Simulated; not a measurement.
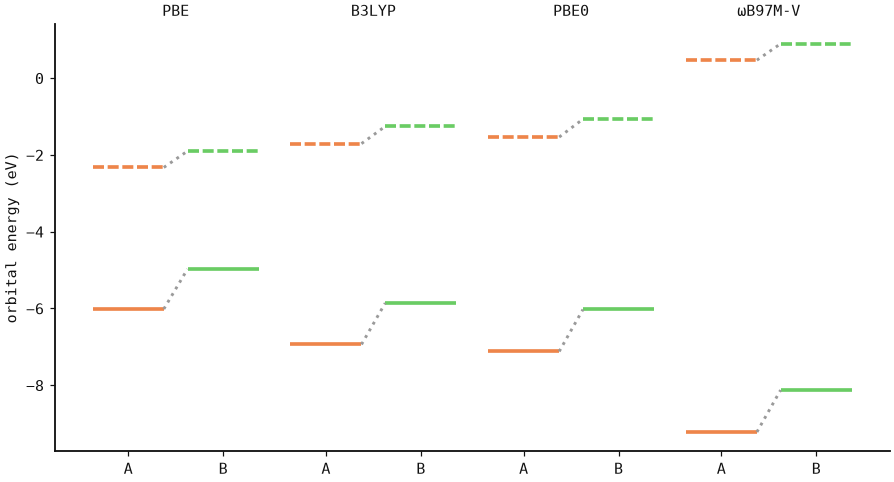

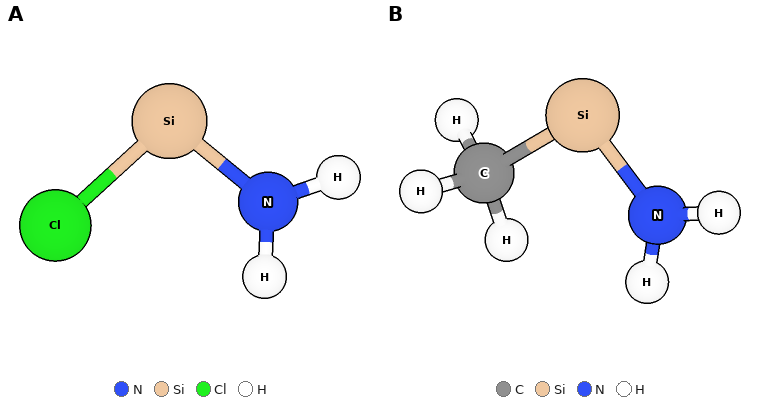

One change: A, SiNH₂Cl (SMILES N[Si]Cl), becomes B, CH₅NSi (SMILES C[Si]N). Cl on Si is replaced by CH₃. HOMO (solid) and LUMO (dashed) computed in def2-TZVPP at PBE0-D4/def2-TZVP geometries, both minima by their frequencies, gas phase. Empty levels above zero depend strongly on the basis.

What does the change do to HOMO and LUMO?

Answer. PBE: the HOMO rises by 1.04 eV, the LUMO rises by 0.43 eV, and the separation goes from 3.69 to 3.07 eV. B3LYP: the HOMO rises by 1.08 eV, the LUMO rises by 0.45 eV, and the separation goes from 5.23 to 4.60 eV. PBE0: the HOMO rises by 1.09 eV, the LUMO rises by 0.47 eV, and the separation goes from 5.59 to 4.96 eV. ωB97M-V: the HOMO rises by 1.09 eV, the LUMO rises by 0.43 eV, and the separation goes from 9.69 to 9.02 eV.

Do the functionals agree on the effect?

Answer. They agree on the direction for both levels; the HOMO shift lies between 1.04 and 1.09 eV and the LUMO shift between 0.43 and 0.47 eV, while the separations themselves differ by up to 6.0 eV between functionals.
